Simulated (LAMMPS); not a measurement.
# Quenching a melt: 58SiO₂–42ZnO (mol %) glass

67 atoms are held at 4000 K as a melt and then, over the shaded 7.4 ps, cooled to 300 K at 500 K/ps at fixed volume, with the pair potential of Pedone and co-workers (2006) in LAMMPS; after 10 ps more at zero pressure the cell has 3.19 g/cm³. Dots are single snapshots, and so few atoms make the temperature jump about.

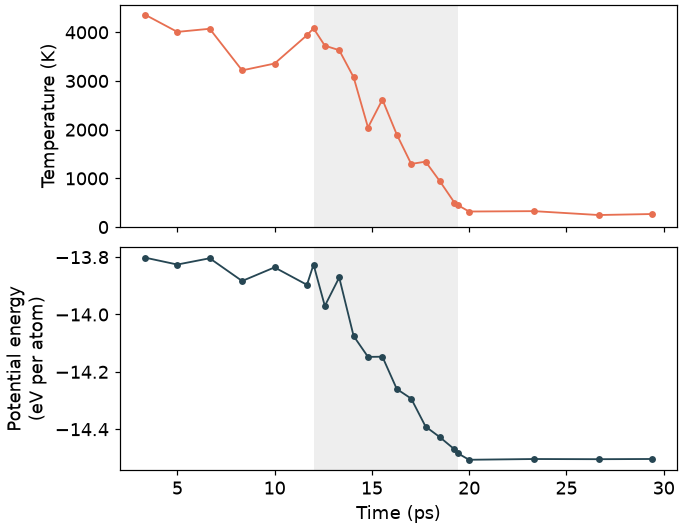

From the melt to the end the potential energy falls by 0.66 eV per atom. Atoms that swing about fixed places lose 3/2 k_B of it for each kelvin, 0.45 eV from the mean 3777 K of the melt to 279 K; the other 0.21 eV goes with the change of structure, and with the wider swings of a melt. 500 K/ps is 5 × 10¹⁴ K/s, far faster than bulk samples can be quenched.

Unless a measurement is named, the values are calculated.

Run time: 9.1 s on 1 thread of Intel Xeon at 2.80GHz (Skylake/Cascade Lake), shared host (LAMMPS, preparing the cell, Zn11Si15O41, 67 atoms).
